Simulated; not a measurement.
C₃H₁₀P₂Si (SMILES C=CC[SiH](P)P)

The calculation's input:

```
crystal:
  periodic: [false, false, false]
  atoms:
    - { symbol: C, position_ang: [2.584, -0.883, -0.5255] }
    - { symbol: C, position_ang: [1.6432, -0.1994, 0.1393] }
    - { symbol: C, position_ang: [0.204, -0.6328, 0.2446] }
    - { symbol: Si, position_ang: [-1.0495, 0.4963, -0.5646] }
    - { symbol: P, position_ang: [-3.081, -0.3693, -0.3] }
    - { symbol: P, position_ang: [-1.0495, 2.4884, 0.4185] }
    - { symbol: H, position_ang: [2.3602, -1.8047, -1.0541] }
    - { symbol: H, position_ang: [3.6112, -0.5307, -0.553] }
    - { symbol: H, position_ang: [1.9366, 0.7088, 0.6649] }
    - { symbol: H, position_ang: [-0.0379, -0.7308, 1.31] }
    - { symbol: H, position_ang: [0.0876, -1.6358, -0.1846] }
    - { symbol: H, position_ang: [-0.7863, 0.6594, -2.0154] }
    - { symbol: H, position_ang: [-2.7792, -1.6808, -0.7341] }
    - { symbol: H, position_ang: [-2.979, -0.6627, 1.0794] }
    - { symbol: H, position_ang: [-1.0022, 2.0345, 1.7566] }
    - { symbol: H, position_ang: [0.3377, 2.7427, 0.3181] }
basis:
  gaussian:
    orbitals: cc-pVDZ
hamiltonian:
  xc: cam_b3lyp
output:
  orbitals: {}
```

Method: SCF cam_b3lyp, Gaussian basis.

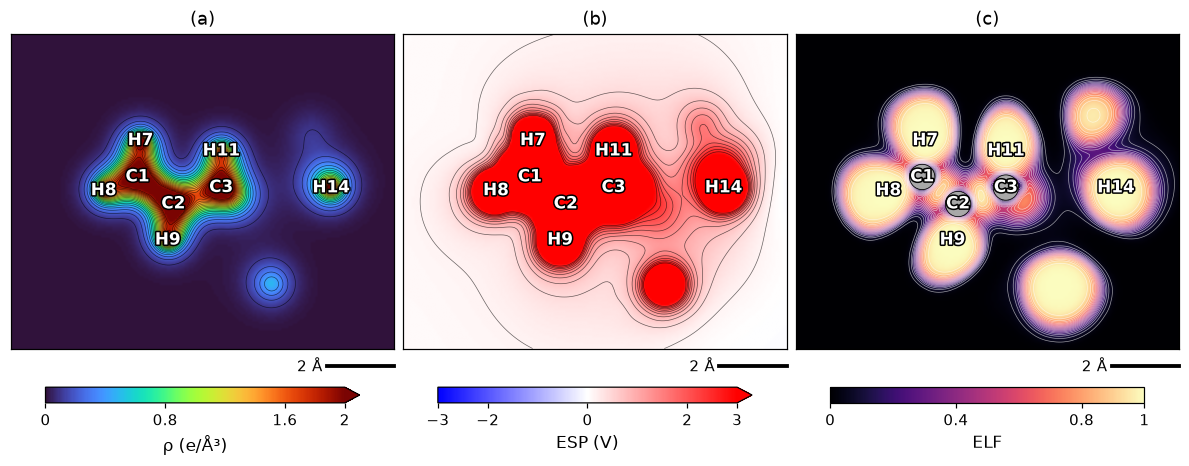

Figure 1. (a) total electron density; (b) electrostatic potential; (c) ELF on the plane of atoms C2, C1 and H7. Grey discs cover the atomic cores in the ELF map.

Q: What does the map show?

A:
- Atoms in the plane: C and H.
- C–C (1.34 Å): ρ at the midpoint is about 2.3 e/Å³; the ELF peaks at about 0.90 between the atoms; a short, multiple covalent bond.
- C–H (1.09 Å): ρ is about 2 e/Å³ halfway; the ELF climbs to about 1 towards the hydrogen, as it does in any bond to H (an ordinary covalent bond to hydrogen).
- C–C (1.51 Å): ρ is about 1.7 e/Å³ halfway; the ELF peaks at about 0.95 between the atoms, as expected for a shared electron pair.
- The potential has no marked negative region in this plane.

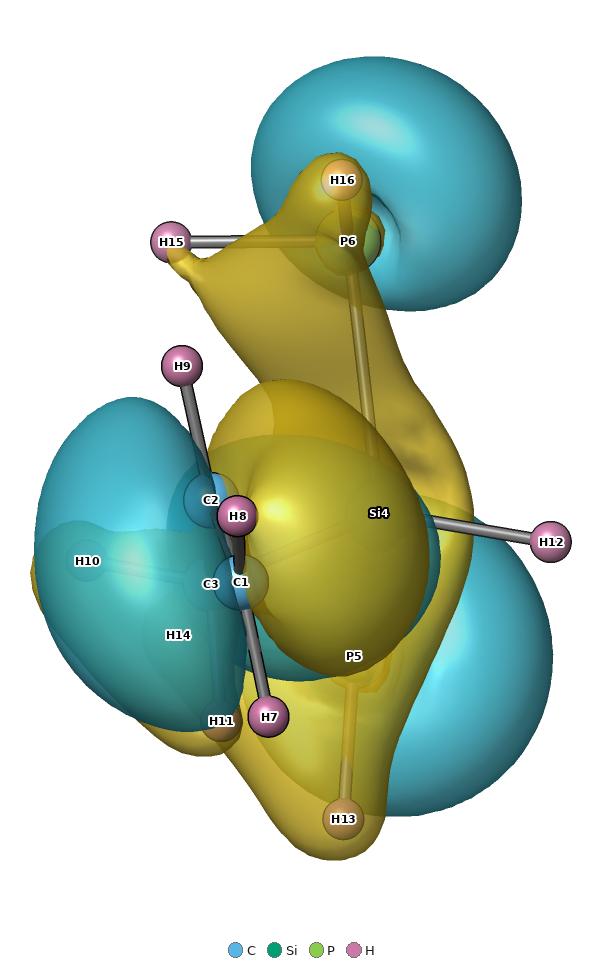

Figure 2. The HOMO at ±0.08 Å⁻³ᐟ² (yellow and cyan are the two phases), seen at an oblique angle.

Q: What is the character of this orbital?

A: It lies mainly on P5 (about 25 %), C1 (about 20 %), P6 (about 15 %), C2 (about 10 %), C3 (about 10 %) and Si4 (about 10 %). Its energy is −8.09 eV.

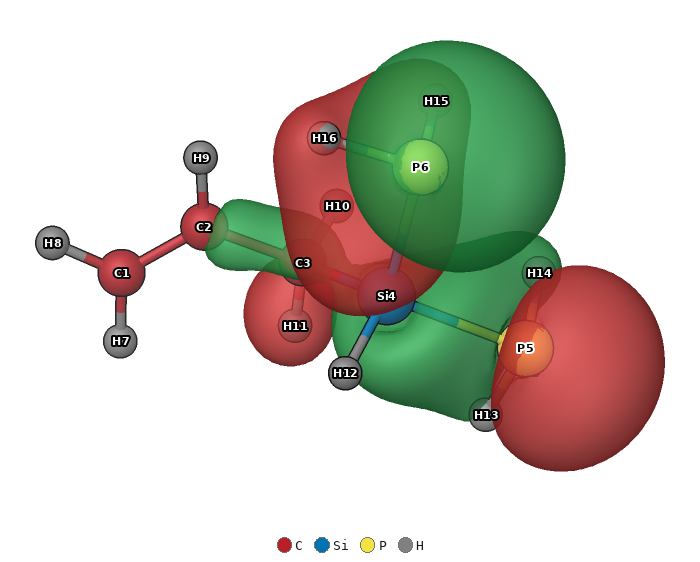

Figure 3. The HOMO−1 at ±0.06 Å⁻³ᐟ² (green and red are the two phases), seen at an oblique angle.

Q: Where does this orbital lie, and at what energy?

A: By Hirshfeld shares it lies mainly on P6 (about 50 %), P5 (about 25 %) and Si4 (about 10 %); largely a combination of lone pairs on P6 and P5. Its energy is −8.50 eV.

Time and hardware: the run behind this (16 atoms in its input) took 9.2 s of wall time on one thread of Arm Neoverse V2. The host was shared, and the program was a development build.
